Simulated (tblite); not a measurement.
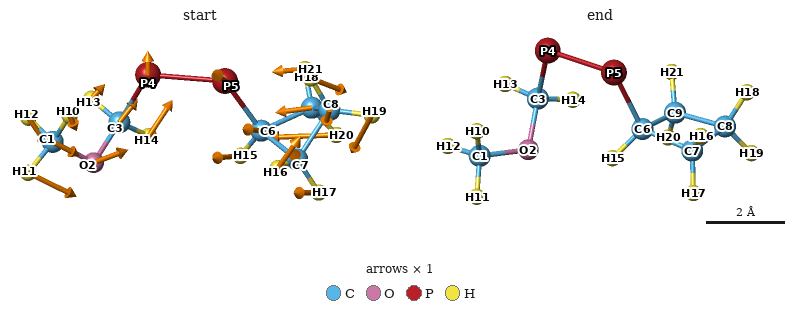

The structure of C6H12OP2 before (left) and after (right) a relaxation, at one scale. The orange arrows give the displacements, at their true length.

A ball-and-stick model, seen from a free direction.

All numbers below come from GFN2-xTB geometry optimisation, gas phase in tblite 0.8.0. 

### Summarise the run.

The largest move after the best rigid fit is that of H20, 1.76 Å. Largest moves by element: H 1.76 Å, O 0.98 Å, C 0.95 Å, P 0.85 Å. Some distances before and after: P5–C8 2.782 → 3.464 Å, P5–C6 1.830 → 1.874 Å, O2–C3 1.360 → 1.401 Å, C3–P4 1.867 → 1.903 Å. Bond angles that change, for instance: P4–P5–C6 118.5° → 107.5°, C3–P4–P5 115.9° → 106.8°, P5–C6–H15 119.4° → 110.4°. Among other motions, torsion angles change about P5–C6 by about 50°, C3–P4 by about 35°, C6–C9 by about 30°. The energy falls by 1.145 eV in 191 geometry steps. Cost: 1.9 s on 1 thread of Arm Neoverse V1, on a shared host.
